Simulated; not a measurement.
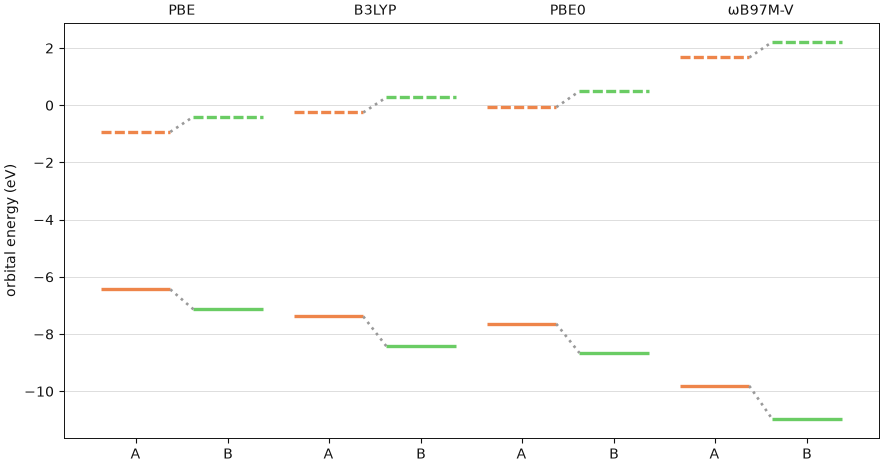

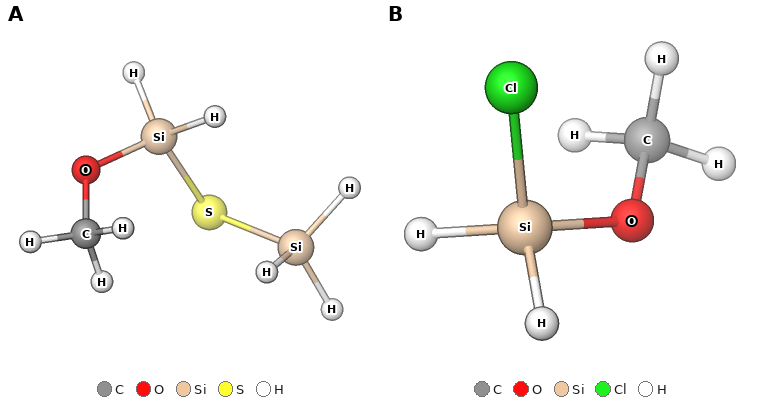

One change: A, CH₈OSSi₂ (SMILES CO[SiH2]S[SiH3]), becomes B, CH₅ClOSi (SMILES CO[SiH2]Cl). SiH₃S (bound through S) on Si is replaced by Cl. HOMO (solid) and LUMO (dashed) computed in def2-TZVPP at PBE0-D4/def2-TZVP geometries, both minima by their frequencies, gas phase. Empty levels above zero depend strongly on the basis.

Q: What does the change do to HOMO and LUMO?

A: PBE: the HOMO falls by 0.70 eV, the LUMO rises by 0.53 eV, and the separation goes from 5.51 to 6.74 eV. B3LYP: the HOMO falls by 1.05 eV, the LUMO rises by 0.53 eV, and the separation goes from 7.13 to 8.71 eV. PBE0: the HOMO falls by 1.02 eV, the LUMO rises by 0.56 eV, and the separation goes from 7.57 to 9.15 eV. ωB97M-V: the HOMO falls by 1.17 eV, the LUMO rises by 0.55 eV, and the separation goes from 11.48 to 13.20 eV.

Q: Do the functionals agree on the effect?

A: They agree on the direction for both levels; the HOMO shift lies between −1.17 and −0.70 eV and the LUMO shift between 0.53 and 0.56 eV, while the separations themselves differ by up to 6.5 eV between functionals.

Note: one conformer of each flexible molecule.
